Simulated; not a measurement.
## Generalised stacking fault on (111) (glide set) of a GaP-AlP solid solution (72 atoms): a reference run and its variants

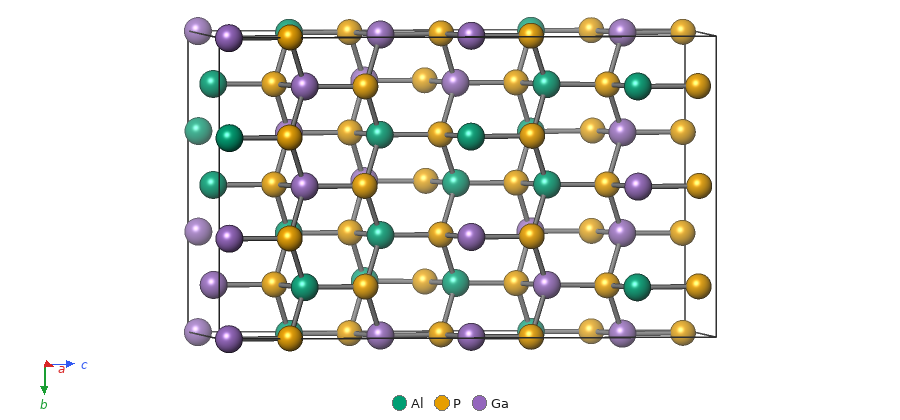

The cell (aluminium teal, phosphorus orange, gallium purple). Bonds to atoms that aren't drawn are left out. Some periodic images of atoms are drawn too.

The cell holds 72 atoms: 18 Al, 36 P and 18 Ga. Cell: a = 6.683 Å, b = 11.576 Å, c = 19.176 Å, α = 90.0°, β = 85.0°, γ = 90.0°. It derives from GaP and AlP. Zinc-blende GaP lattice (a = 5.4569 Å, the value set for the mixture), cell with z along [111], 1 x 3 x 2 periods; the third cell vector is tilted by 0.250 of 1/2[11-2] and lengthened by 0.2 Å, so the cell holds one fault (glide set); displaced by a Gaussian of 0.01 Å; 18 of 36 Ga sites given to Al at random (lattice constant by Vegard's rule between GaP and AlP).

Geometry: as built.

Reference run: Kohn-Sham DFT, PBE, PAW (set soft_2), plane waves, cutoff 420 eV, k-mesh 5×3×2, gaussian smearing of 0.025 eV.

- r.m.s. force component: 0.378 eV/Å
- pressure: 2.425 GPa
- gap (highest filled to lowest empty level): 0.6249 eV
- SCF cycles: 9
- time: 11 min on 4 threads of Arm Neoverse V1, shared host

**Question.** The cell is repeated and solved at Γ. How do error, time and memory go?
- plane waves, 72 atoms (1×1×1)
- support functions, 72 atoms (1×1×1)
- plane waves, 144 atoms (2×1×1)
- support functions, 144 atoms (2×1×1)

Differences are against the typed cell on a 5×3×2 mesh, which samples like Γ on 2160 atoms (r.m.s. force component 0.378 eV/Å, gap 0.625 eV). Every repeated cell is solved at Γ, and forces are averaged over the copies of each atom. Hardware: 4 threads of Arm Neoverse V1, shared host.

```csv
atoms,repeats,basis,"Δ force, r.m.s. (meV/Å)",Δ energy (meV/atom),less plane waves of the same size (meV/atom),gap (eV),spread among copies (meV/Å),SCF cycles,time,host memory (GiB)
72,1×1×1,plane waves,115,34.4,-,-,-,9,12 s,1.6
72,1×1×1,support functions,115,33.6,-0.86,0.587,-,13,1.8 min,3.0
144,2×1×1,plane waves,19.2,37.7,-,-,0,8,49 s,4.5
144,2×1×1,support functions,19.2,36.9,-0.86,0.623,0,13,3.2 min,5.4
```

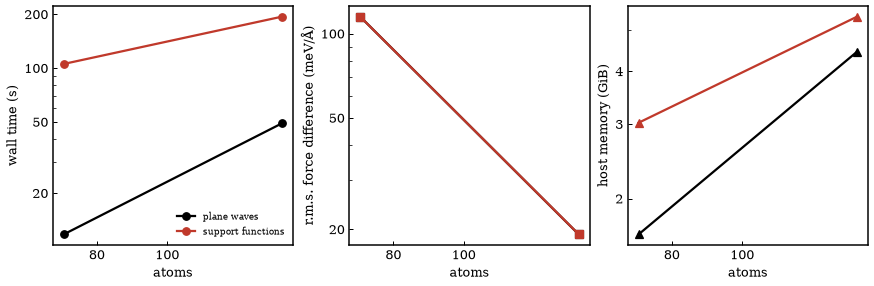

Time, error and memory against the number of atoms.

Repeating the cell at Γ samples more k-points: in plane waves the energy difference from the dense mesh goes from 34.4 meV/atom at 72 atoms to 37.7 at 144, and the force difference from 115 to 19 meV/Å. At equal size the support functions lie 0.86 meV/atom below plane waves, likely because their grid holds more waves than 420 eV; no run tests this. At the largest size the support functions' forces differ from the reference by 5.1 % of the r.m.s. force, which holds the difference of sampling between the two as well as that of the basis. In some support-function runs the search for missed states was left out or partial.

[Logs are printed without paths, hosts, clocks, repeated set-up lines and the standing remarks that a program may print on its own settings, such as how far it seeks lower states.]

[Hosts, paths, dates, database ids (printed as entryN), source tags and the programs' standing remarks are cut or masked in the printed files.]
